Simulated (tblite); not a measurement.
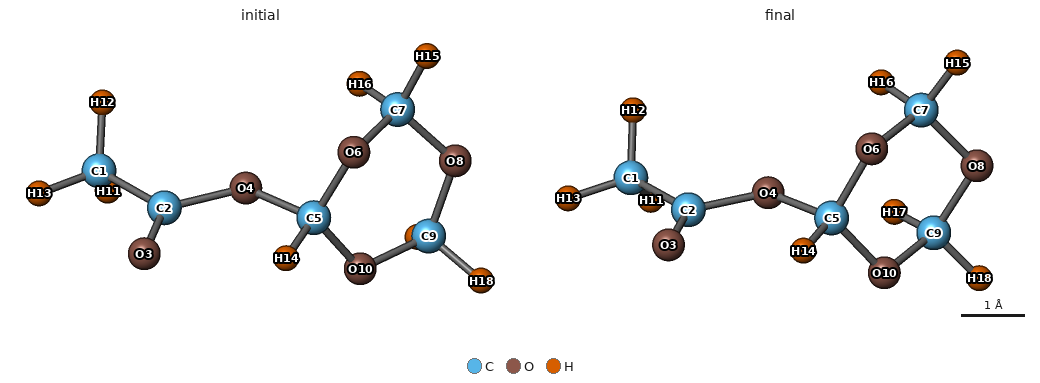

The structure of C5H8O5 before (left) and after (right) a relaxation, at one scale.

Style: ball-and-stick. Shown face on.

Level of theory: tblite 0.8.0, GFN2-xTB geometry optimisation, gas phase. 

Summarise the run.

H17 moves most after the best rigid fit: 0.83 Å. Largest moves by element: H 0.83 Å, O 0.32 Å, C 0.26 Å. Near-neighbour distances that change, for instance: C2–O3 1.265 → 1.195 Å, C9–O10 1.360 → 1.411 Å, C7–H15 1.138 → 1.090 Å, O6–C7 1.367 → 1.410 Å. Bond angles that change, for instance: C7–O8–C9 117.5° → 109.8°, H17–C9–H18 104.4° → 111.0°, C1–C2–O4 116.6° → 110.1°. Groups turn about C9–O10 by about 40°, O8–C9 by about 30°, C5–O10 by about 25°. After 79 geometry steps the energy has fallen by 19.2 kcal/mol.
